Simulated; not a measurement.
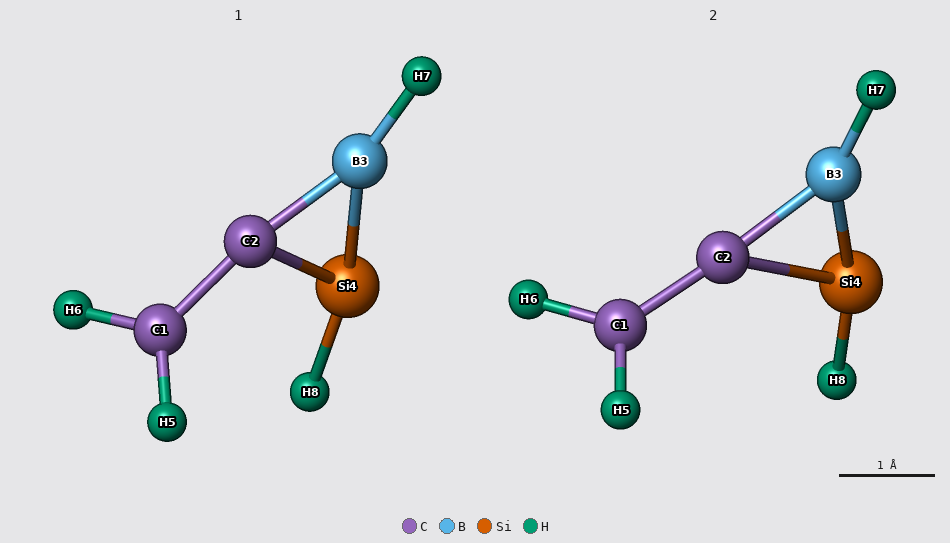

Two geometries of C$_{2}$H$_{4}$BSi (charge +1), drawn at one scale. One is the start of a relaxation, the other its converged end. Style: ball-and-stick. Shown from a free direction.

Theory: RKS PBE0-D4/def2-TZVP. Settings: force threshold 0.005 eV/Å; at most 200 steps.

> Which one is relaxed?

Structure 1 is the relaxed one. After 10 accepted moves (12 points after the start) the energy has fallen by 9.92 kcal/mol. The largest force component goes from 1.7 to 0.0026 eV/Å. The line search rejected the trial steps at points 2, 7 of the run, counted from 0. The atom that moves furthest after the best rigid fit is H8 (0.67 Å). Largest moves by element: H 0.67 Å, Si 0.38 Å, C 0.26 Å, B 0.20 Å. Some distances before and after: C1–Si4 3.048 → 2.432 Å, C2–Si4 2.088 → 1.875 Å, B3–Si4 1.857 → 1.901 Å, C1–C2 1.312 → 1.342 Å. Bond angles that change, for instance: C1–C2–Si4 125.9° → 96.8°, C2–B3–H7 137.0° → 149.5°, C2–B3–Si4 77.0° → 66.7°. The run took roughly 30 core-seconds on a shared host.
